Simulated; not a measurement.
Geometry relaxation, with input and output: MoW$_{3}$S$_{8}$ (part 1 of 3)

The run: geometry relaxation of MoW$_{3}$S$_{8}$ (Pmm2, 12 atoms in the cell). Method and program: DFT, PBE-D3(BJ), plane waves, PAW, no spin polarisation.

The structure was built on a prototype by a generator; it need not be a known phase.

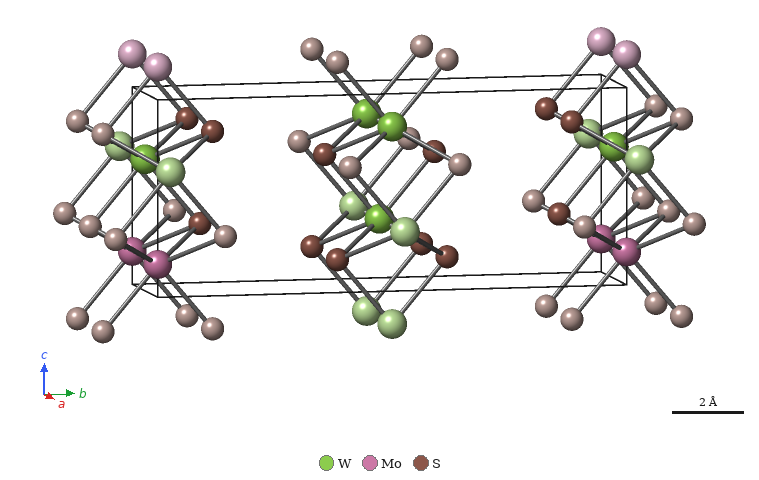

*The input geometry (ball-and-stick view of the cell of the calculation, seen slightly off an axis; neighbours outside the cell are drawn fainter). An atom can appear more than once, as a periodic image.*

Input file:
```yaml
crystal:
  lattice:
    - [3.24447453, 0.0, 0.0]
    - [0.0, 13.59721154, 0.0]
    - [0.0, 0.0, 5.61959473]
  atoms:
    - { symbol: W, position: [0.5, 0.5, 0.33333334] }
    - { symbol: Mo, position: [0.0, 0.0, 0.16666667] }
    - { symbol: S, position: [0.5, 0.116918, 0.33333334] }
    - { symbol: S, position: [0.0, 0.383082, 0.16666667] }
    - { symbol: S, position: [0.5, 0.883082, 0.33333334] }
    - { symbol: S, position: [0.0, 0.616918, 0.16666667] }
    - { symbol: W, position: [0.0, 0.5, 0.83333334] }
    - { symbol: W, position: [0.5, 0.0, 0.66666666] }
    - { symbol: S, position: [0.0, 0.116918, 0.83333334] }
    - { symbol: S, position: [0.5, 0.383082, 0.66666666] }
    - { symbol: S, position: [0.0, 0.883082, 0.83333334] }
    - { symbol: S, position: [0.5, 0.616918, 0.66666666] }
kpoints:
  mp_grid: { grid: [8, 2, 4] }
hamiltonian:
  xc: pbe
  dispersion: d3bj
scf:
  occupations: { method: fermi_dirac, width: 0.02 }
relax:
  f_tol: 0.005
  cell: {}
output:
  write_density: true
  write_potential: true
  elf: true
  volumetric_format: npy
```

Output:
```
Engine: dft, x86_64-unknown-linux-gnu
Pseudopotentials: kind: paw
Pseudopotential: W, paw, valence charge 14, recommended cutoff 420 eV (normal), W.paw
Pseudopotential: Mo, paw, valence charge 14, recommended cutoff 420 eV (normal), Mo.paw
Pseudopotential: S, paw, valence charge 6, recommended cutoff 420 eV (normal), S.paw
Functional definition: PBE
  parameter kappa = 0.804
  parameter beta = 0.06672455060314922
  exchange = pbe_x(kappa = kappa, mu = beta*pi^2/3)
  correlation = pbe_c(beta = beta)
Crystal: 12 atoms, lattice volume = 247.913 Å³
Basis set: ecut = 420 eV, 4865 PW (Γ), exchange–correlation on 48×192×80 points (8 copies of the dense FFT grid, shifted against one another)
Bands: 64, of which v1, the nominal top of the filled ones, is band 52 counted from 1 (51 counted from 0)
Symmetry: 4 space group operations
Space group: Pmm2 (ITA 25), of the structure as read, at distance tolerance 6.3e-5 Å
k-points: 30 of 64 (time reversal used)
Non-local potential: W, projectors of the file, l = 0: 3, l = 1: 2, l = 2: 2, l = 3: 1
Non-local potential: Mo, projectors of the file, l = 0: 3, l = 1: 2, l = 2: 2, l = 3: 1
Non-local potential: S, projectors of the file, l = 0: 2, l = 1: 2, l = 2: 2
PAW form: soft (Blöchl's): semilocal exchange-correlation on the pseudo side does not see the compensation charge
PAW one-centre angular grid: W, 590 points (default); XC on 64 Gauss nodes
PAW one-centre angular grid: Mo, 590 points (default); XC on 64 Gauss nodes
PAW one-centre angular grid: S, 110 points (default); XC on 64 Gauss nodes
Initial density: superposition of atomic densities (neutral atoms: chi_scale 0, normalization atom), corrected by the library's trained network
Initial wavefunctions: pseudopotential atomic-orbital guess
Functional: x = pbe(κ = 0.804, μ = 0.2195149727645171), c = pbe(β = 0.06672455060314922)
SCF iter   1: F=—  HF=-43341.268220 eV  |F-HF|=—  |Δ(HF+E_count)|=         —  Δρ=5.34e-3  dr2=8.64e-2  ethr=1.77e-3  ⟨swp⟩=6.1  Hψ=7846  notcnv=0
preconditioner: auto → Resta (q_TF=auto, 2.361 Å⁻¹)  ε∞=7.6  [insulator: Δε(μ)=1.248 eV  Ē_g=7.812 eV  σ=0.020 eV  W_gap=1.00  n_scr=56 (ndim 8)  ℏωp=20.0 eV  f_vac=0.102  D(μ)=0.00/eV (n_scr^D=0)  ε∞_Penn≈7.6]
SCF iter   2: F=—  HF=-43341.275293 eV  |F-HF|=—  |Δ(HF+E_count)|=   7.07e-3  Δρ=2.84e-3  dr2=1.51e-2  ethr=8.31e-5  ⟨swp⟩=2.8  Hψ=2889  notcnv=0  defer=210
SCF iter   3: F=—  HF=-43341.280748 eV  |F-HF|=—  |Δ(HF+E_count)|=   5.45e-3  Δρ=1.66e-3  dr2=7.54e-3  ethr=1.45e-5  ⟨swp⟩=2.5  Hψ=2632  notcnv=0  defer=210
SCF iter   4: F=—  HF=-43341.282981 eV  |F-HF|=—  |Δ(HF+E_count)|=   2.23e-3  Δρ=6.77e-4  dr2=2.87e-3  ethr=7.25e-6  ⟨swp⟩=2.4  Hψ=2615  notcnv=0  defer=210
SCF iter   5: F=—  HF=-43341.282908 eV  |F-HF|=—  |Δ(HF+E_count)|=   7.32e-5  Δρ=1.96e-4  dr2=5.16e-4  ethr=2.76e-6  ⟨swp⟩=2.0  Hψ=2326  notcnv=0  defer=210
SCF iter   6: F=—  HF=-43341.282763 eV  |F-HF|=—  |Δ(HF+E_count)|=   1.45e-4  Δρ=1.43e-4  dr2=1.47e-4  ethr=4.96e-7  ⟨swp⟩=2.1  Hψ=2557  notcnv=0  defer=210
SCF iter   7: F=—  HF=-43341.282723 eV  |F-HF|=—  |Δ(HF+E_count)|=   4.01e-5  Δρ=7.30e-5  dr2=2.72e-5  ethr=1.41e-7  ⟨swp⟩=2.1  Hψ=2922  notcnv=0  defer=206
SCF iter   8: F=—  HF=-43341.283080 eV  |F-HF|=—  |Δ(HF+E_count)|=   3.58e-4  Δρ=2.38e-5  dr2=3.77e-6  ethr=2.61e-8  ⟨swp⟩=2.0  Hψ=2550  notcnv=0  defer=206
SCF iter   9: F=—  HF=-43341.283080 eV  |F-HF|=—  |Δ(HF+E_count)|=   8.15e-8  Δρ=1.29e-5  dr2=1.22e-6  ethr=3.62e-9  ⟨swp⟩=2.0  Hψ=2549  notcnv=0  defer=206
SCF iter  10: F=—  HF=-43341.283081 eV  |F-HF|=—  |Δ(HF+E_count)|=   1.47e-7  Δρ=1.20e-5  dr2=1.04e-6  ethr=1.17e-9  ⟨swp⟩=2.0  Hψ=2547  notcnv=0  defer=206
SCF iter  11: F=—  HF=-43341.283081 eV  |F-HF|=—  |Δ(HF+E_count)|=   2.93e-8  Δρ=4.81e-6  dr2=1.44e-7  ethr=1.00e-9  ⟨swp⟩=2.0  Hψ=2390  notcnv=0  defer=206
SCF iter  12: F=-43341.283080 eV  HF=-43341.283081 eV  |F-HF|=3.51e-8  |Δ(HF+E_count)|=   1.08e-8  Δρ=2.67e-6  dr2=5.01e-8  ethr=9.62e-11  ⟨swp⟩=11.7  Hψ=21231  notcnv=0
SCF 1 converged in 12 iterations: F = -43341.283080 eV  dr2 = 5.01e-8
  greatest PAW one-centre occupation: 1.000 electrons in one spin orbital (limit 2), on the W atom at site 7 (counted from 0), in its partial waves of l = 0
relax step   1: F+E_penalty+E_count = -43341.28308050 eV  Δ(F+E_penalty+E_count) = +0.000e0 eV  max|allowed force component| = 7.986e-1 eV/Å  Δτ_max = 0.0000 Å  P = -8.881 GPa  Ω = 247.913 Å³  (12 SCF iters, dr2 threshold 1.00e-7 eV, accepted)
Crystal: 12 atoms, lattice volume = 218.449 Å³
Basis set: ecut = 420 eV, 4251 PW (Γ), exchange–correlation on 48×192×80 points (8 copies of the dense FFT grid, shifted against one another)
Initial density: handed on by an earlier stage of this run
Initial wavefunctions: those handed on with the density
iter 1 solved again at ethr=8.80e-4 eV; its pass at ethr=3.10e-3 eV (dr2=9.15e-1 eV) is discarded
SCF iter   1: F=—  HF=-43341.833273 eV  |F-HF|=—  |Δ(HF+E_count)|=         —  Δρ=9.44e-3  dr2=9.10e-1  ethr=8.80e-4  ⟨swp⟩=1.0  Hψ=10770  notcnv=0
preconditioner: auto → Resta (q_TF=auto, 2.411 Å⁻¹)  ε∞=7.5  [insulator: Δε(μ)=1.369 eV  Ē_g=8.377 eV  σ=0.020 eV  W_gap=1.00  n_scr=56 (ndim 8)  ℏωp=21.3 eV  f_vac=0.036  D(μ)=0.00/eV (n_scr^D=0)  ε∞_Penn≈7.5]
SCF iter   2: F=—  HF=-43341.698142 eV  |F-HF|=—  |Δ(HF+E_count)|=   1.35e-1  Δρ=4.81e-3  dr2=9.98e-2  ethr=8.75e-4  ⟨swp⟩=3.1  Hψ=3021  notcnv=0
SCF iter   3: F=—  HF=-43341.676520 eV  |F-HF|=—  |Δ(HF+E_count)|=   2.16e-2  Δρ=1.99e-3  dr2=3.32e-2  ethr=9.60e-5  ⟨swp⟩=2.1  Hψ=3175  notcnv=0  defer=120
SCF iter   4: F=—  HF=-43341.671613 eV  |F-HF|=—  |Δ(HF+E_count)|=   4.91e-3  Δρ=8.58e-4  dr2=3.54e-3  ethr=3.19e-5  ⟨swp⟩=3.1  Hψ=2975  notcnv=0  defer=120
SCF iter   5: F=—  HF=-43341.672019 eV  |F-HF|=—  |Δ(HF+E_count)|=   4.05e-4  Δρ=8.18e-4  dr2=3.43e-3  ethr=3.41e-6  ⟨swp⟩=2.1  Hψ=3091  notcnv=0  defer=119
SCF iter   6: F=—  HF=-43341.672004 eV  |F-HF|=—  |Δ(HF+E_count)|=   1.49e-5  Δρ=1.91e-4  dr2=1.83e-4  ethr=3.30e-6  ⟨swp⟩=2.0  Hψ=2433  notcnv=0  defer=119
SCF iter   7: F=—  HF=-43341.671852 eV  |F-HF|=—  |Δ(HF+E_count)|=   1.52e-4  Δρ=9.90e-5  dr2=3.63e-5  ethr=1.76e-7  ⟨swp⟩=2.1  Hψ=2734  notcnv=0  defer=117
SCF iter   8: F=—  HF=-43341.671883 eV  |F-HF|=—  |Δ(HF+E_count)|=   3.05e-5  Δρ=2.05e-5  dr2=3.01e-6  ethr=3.49e-8  ⟨swp⟩=2.0  Hψ=2857  notcnv=0  defer=117
SCF iter   9: F=-43341.671883 eV  HF=-43341.671883 eV  |F-HF|=2.35e-7  |Δ(HF+E_count)|=   6.54e-7  Δρ=6.88e-6  dr2=4.61e-7  ethr=1.15e-9  ⟨swp⟩=11.0  Hψ=14914  notcnv=0
SCF 2 converged in 9 iterations: F = -43341.671883 eV  dr2 = 4.61e-7
relax step   2: F+E_penalty+E_count = -43341.67188319 eV  Δ(F+E_penalty+E_count) = -3.888e-1 eV  max|allowed force component| = 2.200e-1 eV/Å  Δτ_max = 0.0493 Å  P = +4.158 GPa  Ω = 218.449 Å³  energy of the carried Pulay correction = +3.928e-3 eV  (9 SCF iters, dr2 threshold 1.20e-6 eV, accepted)
Crystal: 12 atoms, lattice volume = 216.005 Å³
Basis set: ecut = 420 eV, 4223 PW (Γ), exchange–correlation on 48×192×80 points (8 copies of the dense FFT grid, shifted against one another)
iter 1 solved again at ethr=1.32e-4 eV; its pass at ethr=3.10e-3 eV (dr2=1.37e-1 eV) is discarded
SCF iter   1: F=—  HF=-43342.015880 eV  |F-HF|=—  |Δ(HF+E_count)|=         —  Δρ=6.43e-3  dr2=1.40e-1  ethr=1.32e-4  ⟨swp⟩=2.1  Hψ=11205  notcnv=0
preconditioner: auto → Resta (q_TF=auto, 2.415 Å⁻¹)  ε∞=7.7  [insulator: Δε(μ)=1.074 eV  Ē_g=8.308 eV  σ=0.020 eV  W_gap=1.00  n_scr=54 (ndim 8)  ℏωp=21.4 eV  f_vac=0.015  D(μ)=0.00/eV (n_scr^D=0)  ε∞_Penn≈7.7]
SCF iter   2: F=—  HF=-43341.997533 eV  |F-HF|=—  |Δ(HF+E_count)|=   1.83e-2  Δρ=3.04e-3  dr2=1.26e-2  ethr=1.32e-4  ⟨swp⟩=3.1  Hψ=2940  notcnv=0
SCF iter   3: F=—  HF=-43341.996179 eV  |F-HF|=—  |Δ(HF+E_count)|=   1.35e-3  Δρ=1.61e-3  dr2=4.44e-3  ethr=1.21e-5  ⟨swp⟩=2.5  Hψ=3162  notcnv=0  defer=18
SCF iter   4: F=—  HF=-43341.996614 eV  |F-HF|=—  |Δ(HF+E_count)|=   4.35e-4  Δρ=7.56e-4  dr2=3.04e-3  ethr=4.27e-6  ⟨swp⟩=2.0  Hψ=2841  notcnv=0  defer=18
SCF iter   5: F=—  HF=-43341.996445 eV  |F-HF|=—  |Δ(HF+E_count)|=   1.69e-4  Δρ=1.96e-4  dr2=1.03e-4  ethr=2.92e-6  ⟨swp⟩=2.0  Hψ=2304  notcnv=0  defer=18
SCF iter   6: F=—  HF=-43341.996552 eV  |F-HF|=—  |Δ(HF+E_count)|=   1.08e-4  Δρ=7.81e-5  dr2=3.46e-5  ethr=9.93e-8  ⟨swp⟩=2.0  Hψ=2884  notcnv=0  defer=90
SCF iter   7: F=—  HF=-43341.996558 eV  |F-HF|=—  |Δ(HF+E_count)|=   5.89e-6  Δρ=2.67e-5  dr2=2.17e-6  ethr=3.32e-8  ⟨swp⟩=2.0  Hψ=2663  notcnv=0  defer=90
SCF iter   8: F=-43341.996561 eV  HF=-43341.996561 eV  |F-HF|=1.63e-7  |Δ(HF+E_count)|=   2.88e-6  Δρ=7.29e-6  dr2=1.85e-7  ethr=1.15e-9  ⟨swp⟩=10.3  Hψ=14503  notcnv=0
SCF 3 converged in 8 iterations: F = -43341.996561 eV  dr2 = 1.85e-7
relax step   3: F+E_penalty+E_count = -43341.99656133 eV  Δ(F+E_penalty+E_count) = -3.247e-1 eV  max|allowed force component| = 8.166e-2 eV/Å  Δτ_max = 0.0692 Å  P = -0.107 GPa  Ω = 216.005 Å³  energy of the carried Pulay correction = +4.276e-3 eV  (8 SCF iters, dr2 threshold 1.20e-6 eV, accepted)
Crystal: 12 atoms, lattice volume = 204.930 Å³
Basis set: ecut = 420 eV, 3979 PW (Γ), exchange–correlation on 48×192×80 points (8 copies of the dense FFT grid, shifted against one another)
iter 1 solved again at ethr=5.58e-5 eV; its pass at ethr=3.10e-3 eV (dr2=5.81e-2 eV) is discarded
SCF iter   1: F=—  HF=-43342.036577 eV  |F-HF|=—  |Δ(HF+E_count)|=         —  Δρ=6.34e-3  dr2=5.77e-2  ethr=5.58e-5  ⟨swp⟩=2.4  Hψ=11257  notcnv=0
preconditioner: auto → Resta (q_TF=auto, 2.437 Å⁻¹)  ε∞=8.0  [insulator: Δε(μ)=0.755 eV  Ē_g=8.337 eV  σ=0.020 eV  W_gap=1.00  n_scr=54 (ndim 8)  ℏωp=22.0 eV  f_vac=0.003  D(μ)=0.00/eV (n_scr^D=0)  ε∞_Penn≈8.0]
SCF iter   2: F=—  HF=-43342.028468 eV  |F-HF|=—  |Δ(HF+E_count)|=   8.11e-3  Δρ=3.62e-3  dr2=1.99e-2  ethr=5.55e-5  ⟨swp⟩=1.6  Hψ=1989  notcnv=0
SCF iter   3: F=—  HF=-43342.026211 eV  |F-HF|=—  |Δ(HF+E_count)|=   2.26e-3  Δρ=5.00e-4  dr2=7.07e-4  ethr=1.91e-5  ⟨swp⟩=2.2  Hψ=3090  notcnv=0
SCF iter   4: F=—  HF=-43342.026441 eV  |F-HF|=—  |Δ(HF+E_count)|=   2.29e-4  Δρ=1.24e-4  dr2=6.05e-5  ethr=6.80e-7  ⟨swp⟩=2.0  Hψ=2950  notcnv=0
SCF iter   5: F=—  HF=-43342.026503 eV  |F-HF|=—  |Δ(HF+E_count)|=   6.25e-5  Δρ=2.78e-5  dr2=2.95e-6  ethr=5.82e-8  ⟨swp⟩=2.0  Hψ=2938  notcnv=0
SCF iter   6: F=-43342.026508 eV  HF=-43342.026508 eV  |F-HF|=1.01e-7  |Δ(HF+E_count)|=   4.83e-6  Δρ=5.58e-6  dr2=1.09e-7  ethr=1.15e-9  ⟨swp⟩=10.2  Hψ=14343  notcnv=0
SCF 4 converged in 6 iterations: F = -43342.026508 eV  dr2 = 1.09e-7
relax step   4: F+E_penalty+E_count = -43342.02650812 eV  Δ(F+E_penalty+E_count) = -2.995e-2 eV  max|allowed force component| = 8.723e-2 eV/Å  Δτ_max = 0.0855 Å  P = +1.146 GPa  Ω = 204.930 Å³  energy of the carried Pulay correction = +5.902e-3 eV  (6 SCF iters, dr2 threshold 1.20e-6 eV, accepted)
Crystal: 12 atoms, lattice volume = 209.015 Å³
Basis set: ecut = 420 eV, 4077 PW (Γ), exchange–correlation on 48×192×80 points (8 copies of the dense FFT grid, shifted against one another)
iter 1 solved again at ethr=8.18e-6 eV; its pass at ethr=3.10e-3 eV (dr2=8.51e-3 eV) is discarded
SCF iter   1: F=—  HF=-43342.043419 eV  |F-HF|=—  |Δ(HF+E_count)|=         —  Δρ=2.08e-3  dr2=7.48e-3  ethr=8.18e-6  ⟨swp⟩=2.3  Hψ=10698  notcnv=0
preconditioner: auto → Resta (q_TF=auto, 2.429 Å⁻¹)  ε∞=7.9  [insulator: Δε(μ)=0.882 eV  Ē_g=8.271 eV  σ=0.020 eV  W_gap=1.00  n_scr=54 (ndim 8)  ℏωp=21.8 eV  f_vac=0.012  D(μ)=0.00/eV (n_scr^D=0)  ε∞_Penn≈7.9]
SCF iter   2: F=—  HF=-43342.042507 eV  |F-HF|=—  |Δ(HF+E_count)|=   9.11e-4  Δρ=1.16e-3  dr2=2.64e-3  ethr=7.19e-6  ⟨swp⟩=1.2  Hψ=1925  notcnv=0
SCF iter   3: F=—  HF=-43342.042702 eV  |F-HF|=—  |Δ(HF+E_count)|=   1.95e-4  Δρ=7.36e-4  dr2=2.63e-3  ethr=2.54e-6  ⟨swp⟩=2.3  Hψ=2920  notcnv=0
SCF iter   4: F=—  HF=-43342.042134 eV  |F-HF|=—  |Δ(HF+E_count)|=   5.68e-4  Δρ=1.88e-4  dr2=9.44e-5  ethr=2.53e-6  ⟨swp⟩=2.0  Hψ=2258  notcnv=0
SCF iter   5: F=—  HF=-43342.042479 eV  |F-HF|=—  |Δ(HF+E_count)|=   3.44e-4  Δρ=7.87e-5  dr2=4.35e-5  ethr=9.08e-8  ⟨swp⟩=2.0  Hψ=2973  notcnv=0
SCF iter   6: F=—  HF=-43342.042476 eV  |F-HF|=—  |Δ(HF+E_count)|=   2.65e-6  Δρ=4.04e-5  dr2=5.16e-6  ethr=4.18e-8  ⟨swp⟩=2.0  Hψ=2493  notcnv=0
SCF iter   7: F=-43342.042477 eV  HF=-43342.042477 eV  |F-HF|=2.10e-7  |Δ(HF+E_count)|=   1.21e-6  Δρ=1.90e-5  dr2=9.36e-7  ethr=1.15e-9  ⟨swp⟩=8.5  Hψ=15204  notcnv=0
SCF 5 converged in 7 iterations: F = -43342.042477 eV  dr2 = 9.36e-7
relax step   5: F+E_penalty+E_count = -43342.04247703 eV  Δ(F+E_penalty+E_count) = -1.597e-2 eV  max|allowed force component| = 6.105e-2 eV/Å  Δτ_max = 0.0246 Å  P = -0.211 GPa  Ω = 209.015 Å³  energy of the carried Pulay correction = +5.293e-3 eV  (7 SCF iters, dr2 threshold 1.20e-6 eV, accepted)
Crystal: 12 atoms, lattice volume = 208.902 Å³
Basis set: ecut = 420 eV, 4085 PW (Γ), exchange–correlation on 48×192×80 points (8 copies of the dense FFT grid, shifted against one another)
iter 1 solved again at ethr=8.51e-8 eV; its pass at ethr=3.10e-3 eV (dr2=8.85e-5 eV) is discarded
```

The PBE-D3(BJ) relaxation behind this (12 atoms in its input) took 8.9 s (wall time) on one NVIDIA H100 GPU, with 2 threads of AMD EPYC 7R13 (Zen 3). The host was shared, and the program was a development build.
